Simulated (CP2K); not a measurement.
# NEXAFS of trichloroethylene from linear-response TDDFT, part 3 of 3

Wanted: line positions and strengths at the Cl L₂,₃ and C K edges of trichloroethylene.

CP2K 2026.2; core excitations of trichloroethylene by linear-response TDDFT with core-valence separation.

So far. Step 7 (Another functional, Cl L₂,₃ edge): The lowest line over the strength cut lies at 202.24 eV, against 199.22 eV (PBEh(45%), aug-pc-1). Step 8 (Another functional, C K edge): Against PBEh(45%) in aug-pc-1, the leading lines move by -12.44 eV (C2, to 269.64) and -12.38 eV (C3, to 270.96); the strength of C2's goes from 0.0548 to 0.0305. The next line of C2 over the strength cut lies 0.31 eV higher, against 1.70.

## 9. GW2X on another functional, Cl L₂,₃ edge

Level of this step: core excitations by linear-response TDDFT with core-valence separation, all-electron GAPW, PBEh(60%), GW2X correction of the core level, spin-orbit coupling (CP2K).

Changed: functional from PBEh(45%) to PBEh(60%) and GW2X switched on. The orbitals of the earlier run with this functional and basis are copied in, so most of the SCF is skipped.

The input, run.inp:

```
&GLOBAL
  PROJECT mol
  RUN_TYPE ENERGY
  PRINT_LEVEL LOW
  PREFERRED_DIAG_LIBRARY SCALAPACK
&END GLOBAL
&FORCE_EVAL
  &DFT
    BASIS_SET_FILE_NAME EMSL_BASIS_SETS
    POTENTIAL_FILE_NAME POTENTIAL
    AUTO_BASIS RI_XAS MEDIUM
    CHARGE 0
    &MGRID
      CUTOFF 300
      REL_CUTOFF 50
      NGRIDS 5
    &END MGRID
    &QS
      METHOD GAPW
    &END QS
    &POISSON
      PERIODIC NONE
      PSOLVER WAVELET
    &END POISSON
    &SCF
      SCF_GUESS RESTART
      EPS_SCF 1.0E-07
      MAX_SCF 60
    &END SCF
    &RELATIVISTIC
      METHOD ZORA
      ZORA_TYPE MP
      TRANSFORMATION ATOM
    &END RELATIVISTIC
    &XC
      &XC_FUNCTIONAL
        &HYB_GGA_XC_PBEH
          _BETA 0.60
        &END HYB_GGA_XC_PBEH
      &END XC_FUNCTIONAL
      &HF
        FRACTION 0.6
        &MEMORY
          MAX_MEMORY 3600
        &END MEMORY
      &END HF
    &END XC
    &XAS_TDP
      &DONOR_STATES
        DEFINE_EXCITED BY_INDEX
        ATOM_LIST 1 4
        STATE_TYPES 2p 2p
        N_SEARCH 17
        LOCALIZE
      &END DONOR_STATES
      TAMM_DANCOFF T
      N_EXCITED 16
      EXCITATIONS RCS_SINGLET
      EXCITATIONS RCS_TRIPLET
      SOC
      GRID Cl 150 200
      &KERNEL
        RI_REGION 3
        &XC_FUNCTIONAL
          &HYB_GGA_XC_PBEH
            _BETA 0.60
          &END HYB_GGA_XC_PBEH
        &END XC_FUNCTIONAL
        &EXACT_EXCHANGE
          FRACTION 0.6
        &END EXACT_EXCHANGE
      &END KERNEL
      &GW2X
      &END GW2X
    &END XAS_TDP
    &LOCALIZE
    &END LOCALIZE
  &END DFT
  &SUBSYS
    &CELL
      ABC 12 12 12
      PERIODIC NONE
    &END CELL
    &TOPOLOGY
      &CENTER_COORDINATES
      &END CENTER_COORDINATES
    &END TOPOLOGY
    &COORD
      Cl    1.926640    0.979242   -0.011135
      C     0.694946   -0.217222   -0.023546
      C    -0.620083    0.060769    0.016527
      Cl   -1.269826    1.649506    0.089413
      Cl   -1.776499   -1.226511   -0.001818
      H     1.044822   -1.245783   -0.069441
    &END COORD
    &KIND Cl
      BASIS_SET aug-pc-1
      POTENTIAL ALL
    &END KIND
    &KIND C
      BASIS_SET aug-pc-1
      POTENTIAL ALL
    &END KIND
    &KIND H
      BASIS_SET aug-pc-1
      POTENTIAL ALL
    &END KIND
  &END SUBSYS
&END FORCE_EVAL
```

Command:

```sh
$ OMP_NUM_THREADS=2 cp2k.psmp -i run.inp -o run.out
```

Numbers of over 12 decimals in the logs are rounded to 6 here.

Log:

```text
 [... SCF ...]
 Total energy:                                             -1463.084011
 [...]
  # Start of calculations for donor state of type 2p for atom   1 of kind Cl
    The following localized MO(s) have been associated with the donor state(s)
    based on the overlap with the components of a minimal STO basis:
                                             Spin   MO index     overlap(sum)
                                                1         11          1.45180
[...]
First SOC XAS excitation energy (eV):                    201.273210
    Ionization potentials for XPS (GW2X + SOC):              209.358584
                                                             207.888667
                                                             207.751390
  !===========================================================================!
  !     End of TDDFPT driven X-rays absorption spectroscopy calculations      !
  !===========================================================================!
 ENERGY| Total FORCE_EVAL ( QS ) energy [hartree]          -1460.824713
```

Elapsed: 29 s, on 2 threads of Arm Neoverse V1, shared host; peak memory 1.4 GiB.

The closing ENERGY line (-1460.825 Ha) differs from the SCF total energy (-1463.084 Ha); it is printed after the GW2X step and isn't used here.

The lowest line over the strength cut lies at 201.50 eV, against 199.22 eV (PBEh(45%), aug-pc-1).

Core ionisation energies at this level: Cl1 207.61/207.74/209.22 and Cl4 207.75/207.89/209.36 eV; the 2p½ level lies 1.54 eV above the 2p3/2 pair.

## 10. Another basis, C K edge

Changed: basis from aug-pc-1 to pc-1.

The input, run.inp:

```
&GLOBAL
  PROJECT mol
  RUN_TYPE ENERGY
  PRINT_LEVEL LOW
  PREFERRED_DIAG_LIBRARY SCALAPACK
&END GLOBAL
&FORCE_EVAL
  &DFT
    BASIS_SET_FILE_NAME EMSL_BASIS_SETS
    POTENTIAL_FILE_NAME POTENTIAL
    AUTO_BASIS RI_XAS MEDIUM
    CHARGE 0
    &MGRID
      CUTOFF 300
      REL_CUTOFF 50
      NGRIDS 5
    &END MGRID
    &QS
      METHOD GAPW
    &END QS
    &POISSON
      PERIODIC NONE
      PSOLVER WAVELET
    &END POISSON
    &SCF
      SCF_GUESS ATOMIC
      EPS_SCF 1.0E-07
      MAX_SCF 60
    &END SCF
    &XC
      &XC_FUNCTIONAL
        &HYB_GGA_XC_PBEH
          _BETA 0.45
        &END HYB_GGA_XC_PBEH
      &END XC_FUNCTIONAL
      &HF
        FRACTION 0.45
        &MEMORY
          MAX_MEMORY 3600
        &END MEMORY
      &END HF
    &END XC
    &XAS_TDP
      &DONOR_STATES
        DEFINE_EXCITED BY_INDEX
        ATOM_LIST 2 3
        STATE_TYPES 1s 1s
        N_SEARCH 17
        LOCALIZE
      &END DONOR_STATES
      TAMM_DANCOFF T
      N_EXCITED 30
      GRID C 150 200
      &KERNEL
        RI_REGION 3
        &XC_FUNCTIONAL
          &HYB_GGA_XC_PBEH
            _BETA 0.45
          &END HYB_GGA_XC_PBEH
        &END XC_FUNCTIONAL
        &EXACT_EXCHANGE
          FRACTION 0.45
        &END EXACT_EXCHANGE
      &END KERNEL
    &END XAS_TDP
    &LOCALIZE
    &END LOCALIZE
  &END DFT
  &SUBSYS
    &CELL
      ABC 12 12 12
      PERIODIC NONE
    &END CELL
    &TOPOLOGY
      &CENTER_COORDINATES
      &END CENTER_COORDINATES
    &END TOPOLOGY
    &COORD
      Cl    1.926640    0.979242   -0.011135
      C     0.694946   -0.217222   -0.023546
      C    -0.620083    0.060769    0.016527
      Cl   -1.269826    1.649506    0.089413
      Cl   -1.776499   -1.226511   -0.001818
      H     1.044822   -1.245783   -0.069441
    &END COORD
    &KIND Cl
      BASIS_SET pc-1
      POTENTIAL ALL
    &END KIND
    &KIND C
      BASIS_SET pc-1
      POTENTIAL ALL
    &END KIND
    &KIND H
      BASIS_SET pc-1
      POTENTIAL ALL
    &END KIND
  &END SUBSYS
&END FORCE_EVAL
```

Log:

```text
 [... SCF ...]
 Total energy:                                             -1456.893446
 [...]
  # Start of calculations for donor state of type 1s for atom   2 of kind C
    The following localized MO(s) have been associated with the donor state(s)
    based on the overlap with the components of a minimal STO basis:
                                             Spin   MO index     overlap(sum)
                                                1          5          0.99802
[...]
Mulliken population analysis retricted to the associated MO(s) yields:
                                                  Spin  MO index     charge
                                                     1         4      0.998
    Calculations done:
    First singlet XAS excitation energy (eV):                283.207535
  !===========================================================================!
  !     End of TDDFPT driven X-rays absorption spectroscopy calculations      !
  !===========================================================================!
 ENERGY| Total FORCE_EVAL ( QS ) energy [hartree]          -1456.893446
```

It took 49 s on 2 threads; peak memory 1.1 GiB.

Against PBEh(45%) in aug-pc-1, the leading lines move by -0.10 eV (C2, to 281.98) and -0.13 eV (C3, to 283.21). The next line of C2 over the strength cut lies 1.79 eV higher, against 1.70.

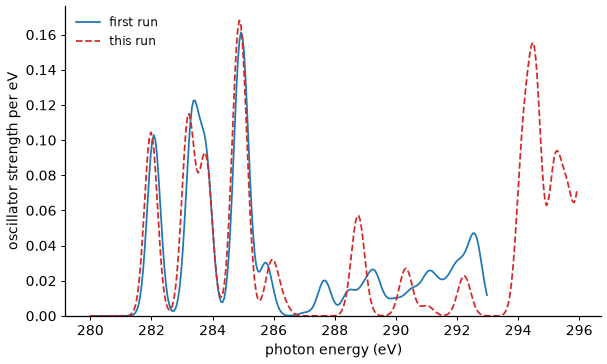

This run beside the first.

## 11. Another basis, Cl L₂,₃ edge

Changed: basis from aug-pc-1 to pc-1.

The input, run.inp:

```
&GLOBAL
  PROJECT mol
  RUN_TYPE ENERGY
  PRINT_LEVEL LOW
  PREFERRED_DIAG_LIBRARY SCALAPACK
&END GLOBAL
&FORCE_EVAL
  &DFT
    BASIS_SET_FILE_NAME EMSL_BASIS_SETS
    POTENTIAL_FILE_NAME POTENTIAL
    AUTO_BASIS RI_XAS MEDIUM
    CHARGE 0
    &MGRID
      CUTOFF 300
      REL_CUTOFF 50
      NGRIDS 5
    &END MGRID
    &QS
      METHOD GAPW
    &END QS
    &POISSON
      PERIODIC NONE
      PSOLVER WAVELET
    &END POISSON
    &SCF
      SCF_GUESS ATOMIC
      EPS_SCF 1.0E-07
      MAX_SCF 60
    &END SCF
    &RELATIVISTIC
      METHOD ZORA
      ZORA_TYPE MP
      TRANSFORMATION ATOM
    &END RELATIVISTIC
    &XC
      &XC_FUNCTIONAL
        &HYB_GGA_XC_PBEH
          _BETA 0.45
        &END HYB_GGA_XC_PBEH
      &END XC_FUNCTIONAL
      &HF
        FRACTION 0.45
        &MEMORY
          MAX_MEMORY 3600
        &END MEMORY
      &END HF
    &END XC
    &XAS_TDP
      &DONOR_STATES
        DEFINE_EXCITED BY_INDEX
        ATOM_LIST 1 4
        STATE_TYPES 2p 2p
        N_SEARCH 17
        LOCALIZE
      &END DONOR_STATES
      TAMM_DANCOFF T
      N_EXCITED 16
      EXCITATIONS RCS_SINGLET
      EXCITATIONS RCS_TRIPLET
      SOC
      GRID Cl 150 200
      &KERNEL
        RI_REGION 3
        &XC_FUNCTIONAL
          &HYB_GGA_XC_PBEH
            _BETA 0.45
          &END HYB_GGA_XC_PBEH
        &END XC_FUNCTIONAL
        &EXACT_EXCHANGE
          FRACTION 0.45
        &END EXACT_EXCHANGE
      &END KERNEL
    &END XAS_TDP
    &LOCALIZE
    &END LOCALIZE
  &END DFT
  &SUBSYS
    &CELL
      ABC 12 12 12
      PERIODIC NONE
    &END CELL
    &TOPOLOGY
      &CENTER_COORDINATES
      &END CENTER_COORDINATES
    &END TOPOLOGY
    &COORD
      Cl    1.926640    0.979242   -0.011135
      C     0.694946   -0.217222   -0.023546
      C    -0.620083    0.060769    0.016527
      Cl   -1.269826    1.649506    0.089413
      Cl   -1.776499   -1.226511   -0.001818
      H     1.044822   -1.245783   -0.069441
    &END COORD
    &KIND Cl
      BASIS_SET pc-1
      POTENTIAL ALL
    &END KIND
    &KIND C
      BASIS_SET pc-1
      POTENTIAL ALL
    &END KIND
    &KIND H
      BASIS_SET pc-1
      POTENTIAL ALL
    &END KIND
  &END SUBSYS
&END FORCE_EVAL
```

Log:

```text
 [... SCF ...]
 Total energy:                                             -1463.004235
 [...]
  # Start of calculations for donor state of type 2p for atom   1 of kind Cl
    The following localized MO(s) have been associated with the donor state(s)
    based on the overlap with the components of a minimal STO basis:
                                             Spin   MO index     overlap(sum)
                                                1         11          1.45016
[...]
1        15      1.000
    Calculations done:
    First singlet XAS excitation energy (eV):                199.891990
    First triplet XAS excitation energy (eV):                199.625908
    First SOC XAS excitation energy (eV):                    199.105659
  !===========================================================================!
  !     End of TDDFPT driven X-rays absorption spectroscopy calculations      !
  !===========================================================================!
 ENERGY| Total FORCE_EVAL ( QS ) energy [hartree]          -1463.004235
```

Elapsed: 47 s, on 2 threads; peak memory 1.1 GiB.

The lowest line over the strength cut lies at 199.28 eV, against 199.22 eV (PBEh(45%), aug-pc-1).

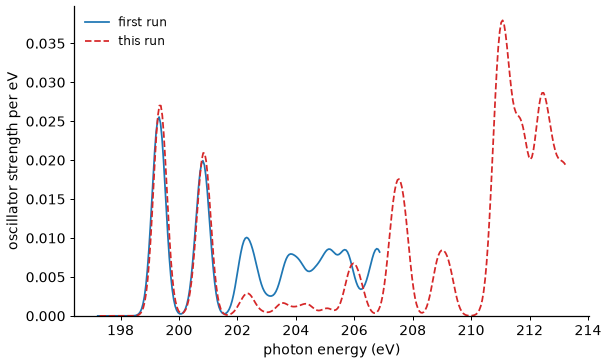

This run beside the first.

## 12. The Cl L₂,₃ edge level by level

```
           level  exact exchange (%)  Cl1 (eV)  Cl4 (eV)
       PBEh(45%)                  45     199.4     199.2
       PBEh(60%)                  60     202.4     202.2
PBEh(45%) + GW2X                  45     203.1     202.9
PBEh(60%) + GW2X                  60     201.8     201.5
```

First maxima of the broadened partial spectra.

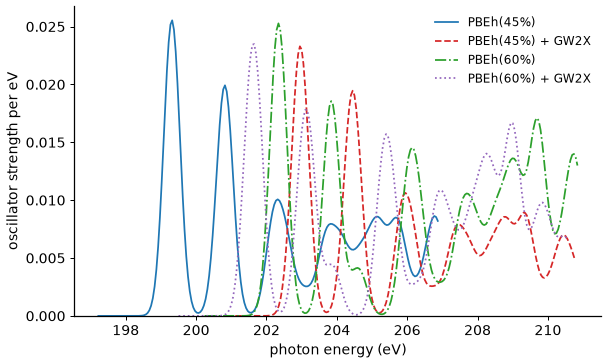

The spectrum at each level.

## 13. The C K edge level by level

```
           level  exact exchange (%)  C2 (eV)  C3 (eV)
             PBE                   0   269.64   270.96
       PBEh(45%)                  45   282.08   283.34
PBEh(45%) + GW2X                  45   287.01   287.82
```

Leading lines.

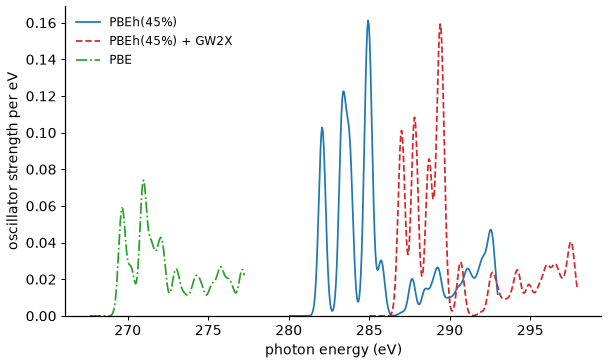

The spectrum at each level.

## 14. Summary of results

```json
{
 "C 1s ionisation energy, PBEh(45%) + GW2X": "C2 293.12 and C3 294.02 eV",
 "Cl L₂,₃ edge, leading lines, PBEh(45%) + GW2X": "Cl1 203.06 eV and Cl4 202.85 eV",
 "C K edge, leading lines, PBEh(45%) + GW2X": "C2 287.01 eV and C3 287.82 eV"
}
```

At PBEh(45%) + GW2X the leading lines run from Cl4 (bonded to C) to Cl1 (bonded to C) over 0.21 eV. At the C K edge the leading line of C2 moves from 269.6 eV (PBE) to 282.1 eV (PBEh(45%)); with GW2X it lies at 287.0 eV (PBEh(45%)). At PBEh(45%) + GW2X the leading lines run from C2 (bonded to C, Cl and H) to C3 (bonded to C and 2 Cl) over 0.81 eV. Lines are vertical, at one geometry, with no vibrational structure. GW2X ionisation energies and lines can be off by 1 to 2 eV either way, and a good line position may hide errors that cancel. Atoms with the same bonds but other surroundings in this conformer are left out. Rydberg lines, and the discretised continuum above threshold, depend on the basis and the box.

[Banner, clock and machine lines of the logs are left out without a mark of their own.]

[Logs are printed without paths, hosts, clocks, repeated set-up lines and the standing remarks that a program may print on its own settings, such as how far it seeks lower states.]

[Hosts, paths, dates, database ids (printed as entryN), source tags and the programs' standing remarks are cut or masked in the printed files.]
